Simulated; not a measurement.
# States layer by layer in RhI₃ bilayer

The density of states of RhI₃ bilayer, projected onto the atoms of each layer (PBE-D3(BJ), 6 × 6 k-points in the plane). Symbols along the top name the layers, the dashed line is the valence edge. The brightest or darkest 1 % of values share one colour.

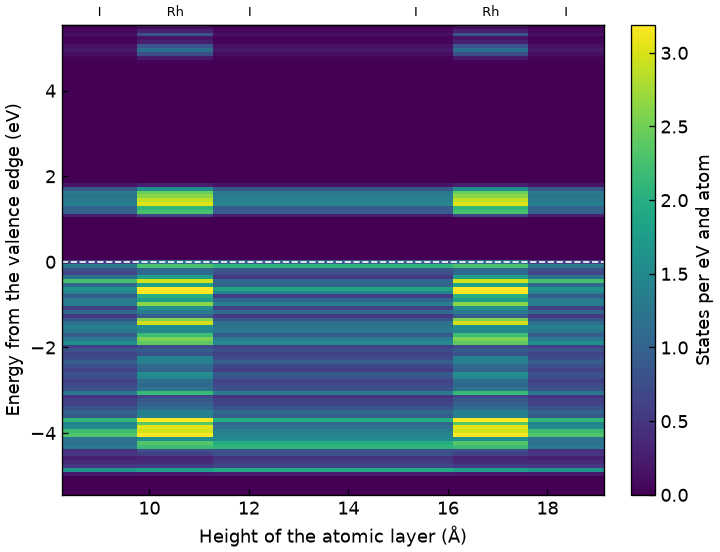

On this mesh of k-points the gap is 1.07 eV, and no layer has states in it. In the top 1 eV of the valence band the Rh layers at 10.5 and 16.9 Å have the most states per atom (2.21 per eV), in the lowest 1 eV of the conduction band the Rh layers at 10.5 and 16.9 Å (1.48). Spin–orbit coupling is left out. Whether such a sheet can be made isn't tested here.

Unless a measurement is named, the values are calculated.

Cost of the run (SCF, bands and DOS, PBE-D3(BJ), RhI3, 16 atoms, k-mesh 6×6×1, cutoff 420 eV): 1.8 min of wall time on 8 threads of AMD EPYC 7B13 (Zen 3), shared host.
